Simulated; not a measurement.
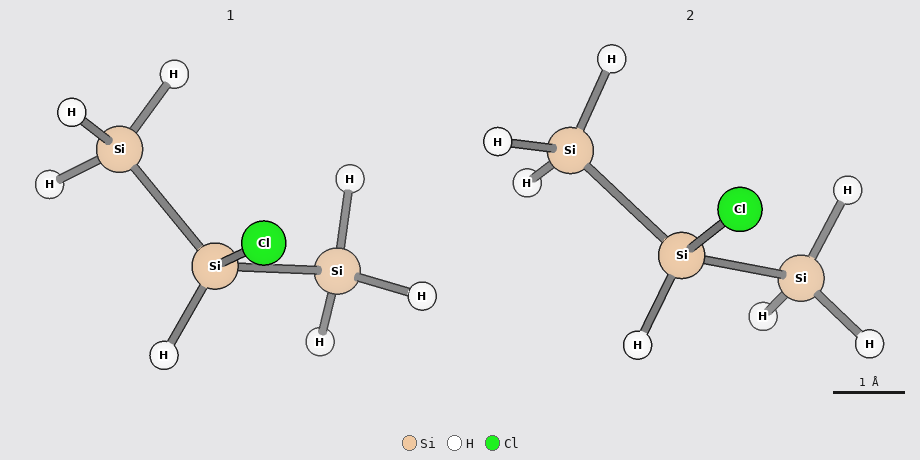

Two geometries of Si3H7Cl, drawn at one scale. One is the start of a relaxation, the other its converged end. A ball-and-stick model, seen from a free direction.

Level of theory: RKS r2SCAN-D4/STO-3G. (no spin polarisation; force threshold 0.02 eV/Å; at most 40 steps)

Question: Which of the two is the end point?

Answer: Structure 2 is the relaxed one. The run prepares the start of a later molecular dynamics calculation, from a guessed geometry. An H atom moves most after the best rigid fit: 0.75 Å. Largest moves by element: H 0.75 Å, Cl 0.54 Å, Si 0.18 Å. Some distances before and after: Si–Si 2.220 → 2.262 Å, H–Si 1.460 → 1.445 Å. Among the angles between lasting bonds that change: Si–Si–Si 109.5° → 115.6°, H–Si–Cl 109.5° → 104.1°. Among other motions, groups turn about Si–Si by about 35°, Si–Si by about 30°. After 11 geometry steps the energy has fallen by 14.0 kJ/mol. The largest force component goes from 0.9 to 0.017 eV/Å. The forces were under the threshold at step 6 (counted from 0), but the run went on from there.

Limits of the set-up: STO-3G is a minimal basis, so the numbers are rough.

The r2SCAN-D4/STO-3G relaxation behind this (11 atoms in its input) took 42 s (wall time) on one thread of Arm Neoverse V2, with a peak memory of 0.13 GiB. Command: `dft run input.yaml --threads 1 --pin off --max-ram 2048MiB --backend cpu --events-out ev --progress --plain --runs-dir out`. The host was shared with other jobs. The program was a development build.
